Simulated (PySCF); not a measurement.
## EPR calculation of CuBr₂

CuBr₂, multiplicity 2, computed with UKS PBE, def2-TZVP-core on Br Cu, non-relativistic, mean-field spin-orbit, GIAO (PySCF 2.14.0).

The run did not end well.

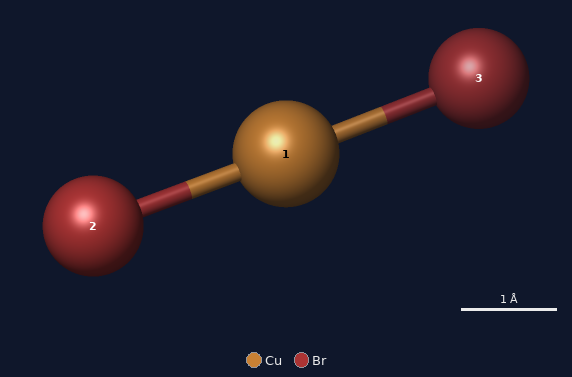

Figure 1. The structure as given in the input (ball-and-stick view, seen at an oblique angle; atoms are numbered from 1 in the order of the input). Sticks mark near contacts. Bond lengths as drawn: Br–Cu 2.21 to 2.22 Å.

## The input
```
{"job": {"kind": "epr", "xc": "PBE"}, "charge": 0, "multiplicity": 2}
Cu    -0.024191    -0.020248    -0.005170
Br     0.042742    -0.187288     2.202411
Br    -0.034951     0.110336    -2.217131
```

The first line tells a small driver script what to run in PySCF; the rest is the geometry in Å.

Run on 1 CPU thread, shared host.

Command:
```bash
OMP_NUM_THREADS=1 python <driver script> task.json out
```

## What the program printed
```
starts in def2-SVP, energy above the lowest (Eh): 0.00000 0.00000 0.00000 0.00000
UKS, coarse grid
  cycle   1  E = -6754.76955242  |g| = 3.46e+01
  cycle   2  E = -6606.92388019  |g| = 2.80e+01
  cycle   3  E = -6722.67365988  |g| = 1.60e+01
  cycle   4  E = -6759.30084392  |g| = 6.69e+00
  cycle   5  E = -6507.80104978  |g| = 2.21e+01
  cycle   6  E = -6732.31764997  |g| = 1.04e+01
  cycle   7  E = -6767.10368936  |g| = 5.75e+00
  cycle   8  E = -6759.20077892  |g| = 8.57e+00
  cycle   9  E = -6786.49636803  |g| = 2.56e+00
  cycle  10  E = -6786.40542020  |g| = 1.90e+00
[... 209 cycles left out ...]
  cycle 111  E = -6787.95811216  |g| = 7.60e-02
  cycle 112  E = -6787.95739735  |g| = 8.77e-02
  cycle 113  E = -6787.95949829  |g| = 4.50e-02
  cycle 114  E = -6787.95741385  |g| = 8.74e-02
  cycle 115  E = -6787.95773228  |g| = 8.24e-02
  cycle 116  E = -6787.95764329  |g| = 8.38e-02
  cycle 117  E = -6787.95783730  |g| = 8.07e-02
  cycle 118  E = -6787.95841140  |g| = 7.04e-02
  cycle 119  E = -6787.95914305  |g| = 5.47e-02
  cycle 120  E = -6787.95893958  |g| = 5.95e-02
E = -6787.95893958 Eh   <S^2> = 0.7512 (exact 0.7500)
```

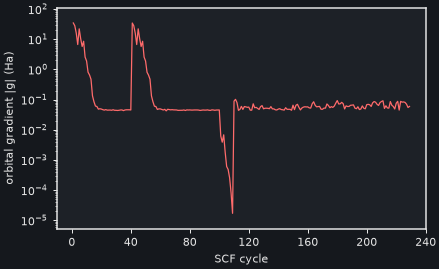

Figure 2. Convergence of the self-consistent field: orbital gradient |g| against the SCF cycle. All cycles printed in the log are drawn one after another.

## Outcome

| quantity | value |
| --- | --- |
| outcome | not converged |
| total energy | −6787.958940 hartree |
| ⟨S²⟩ | 0.751 |
| wall time | 2.6 min |
| peak memory | 0.56 GiB |

## What went wrong

The run did not converge. At least one of its steps failed, so the values that rest on that step are not results.

Hardware used: one thread of Intel Xeon 6975P-C. The machine was shared with other jobs.
